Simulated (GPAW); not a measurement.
# CN in line between two carbon chains: one junction, four ways to compute it

The conductance of CN in line between two carbon chains at zero bias, for electrons of each energy, on one geometry (GPAW), by PBE and DZP basis; PBE and SZP basis; PBE and SZ basis; revPBE and DZP basis. SZ, SZP and DZP are atomic-orbital bases of growing size. The atoms stand where they were built, without relaxation. Both spins are treated alike.

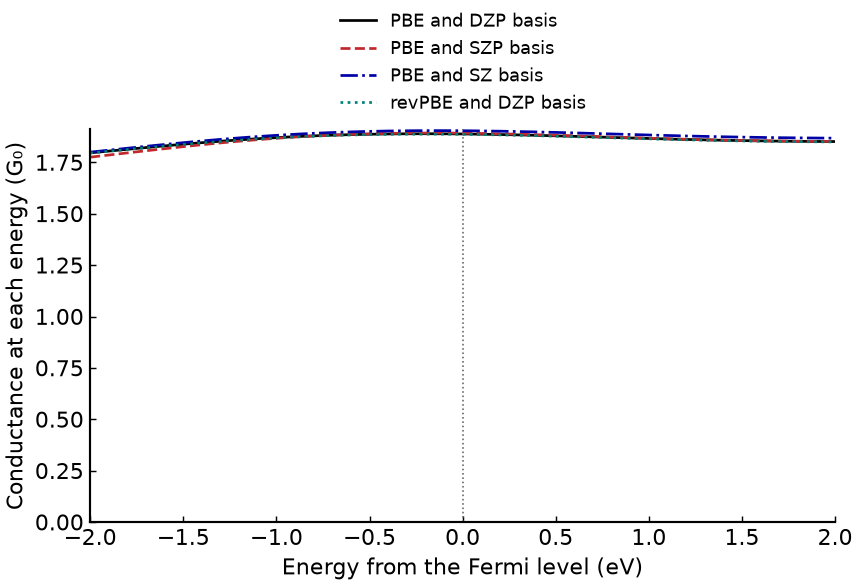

| run | conductance at the Fermi level (G₀ = 2e²/h) |
| --- | --- |
| PBE and DZP basis | 1.89 |
| PBE and SZP basis | 1.89 |
| PBE and SZ basis | 1.90 |
| revPBE and DZP basis | 1.89 |

At the Fermi level the conductances lie within 1 % of each other. Over the whole window the curves differ from the first one by 0.01, 0.01 and 0.00 (root mean square). The largest difference from the first one anywhere in the window is 0.021 G₀.

Measured cost of this study's runs, whether or not they are used above (GPAW, transmission, C13N, 14 atoms, k-mesh 1×1×4, transverse mesh 1×1), all on 1 thread of Arm Neoverse N1, shared host:

| level | basis | wall time |
| --- | --- | --- |
| PBE, LCAO | dzp | 56 s |
| PBE, LCAO | szp(dzp) | 45 s |
| PBE, LCAO | sz(dzp) | 32 s |
| revPBE, LCAO | dzp | 55 s |
